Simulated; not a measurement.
The compound is FeO2 (1T sheet).

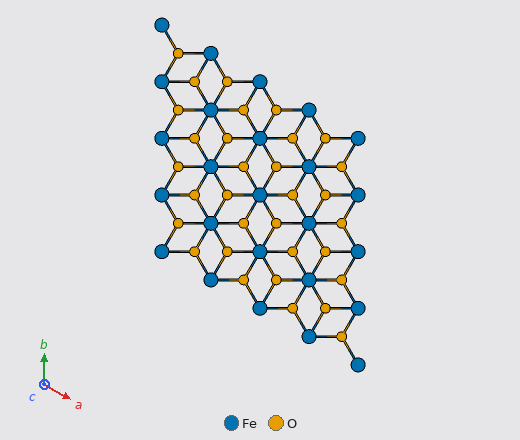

The structure (iron blue, oxygen orange). 4×4×1 cells are drawn. Some periodic images of atoms are drawn too.

The cell holds 3 atoms: 1 Fe and 2 O. Cell: a = 2.816 Å, b = 2.816 Å, c = 28.557 Å, α = 90.0°, β = 90.0°, γ = 120.0°. Vacuum lies along c.

```xyz
3
Lattice="0.0000 1.9911 1.9911 1.9911 -1.9911 0.0000 16.4876 16.4876 -16.4876" Properties=species:S:1:pos:R:3
Fe    5.3055    5.3055   -5.3055
O     7.1694    5.1783   -5.1783
O     5.4327    5.4327   -3.4416
```

The structure was relaxed with PBE. The structure was generated from a model, not taken from a measurement. The runs that relaxed it are not among those shown. The program's search for lower electronic states was switched off, so nothing shows that the state found is the lowest. PAW set soft_2, made with PBE.

A constrained-RPA run (non-magnetic PBE; Fe d + anion p, bands v8 to c3, 6×6×1 mesh, medium accuracy) builds 11 functions on bands 10 eV wide, with 16.0 electrons in the window. The bare on-site interaction is 24.8 eV and the bare J 0.88 eV.

Question: What U and J survive the screening?

On the Fe d shell, U = 13.67 eV (55 % of the bare value), U′ = 12.20 eV, J = 0.74 eV.

The parent state is non-magnetic and the interaction static (zero frequency); U depends on the window and the orbitals, so it belongs to this model alone. A window that holds the anion p bands defines a model with explicit ligands; its U belongs to that model and is not the U of DFT+U.

Measured cost: 6.5 min on 4 threads of Arm Neoverse V1, shared host (SCF and constrained RPA, PBE, FeO2, 3 atoms, k-mesh 12×12×1, cutoff 420 eV, screening k-mesh 6×6×1).

[Paths, hosts, dates, memory and timing lines, banners, echoed tables and standing remarks are left out of the program output.]

[Logs are printed without paths, hosts, clocks, repeated set-up lines and the standing remarks that a program may print on its own settings, such as how far it seeks lower states.]

[Runs of the session that timed out or met a known fault of the program may be left out.]

[Hosts, paths, dates, database ids (printed as entryN), source tags and the programs' standing remarks are cut or masked in the printed files.]
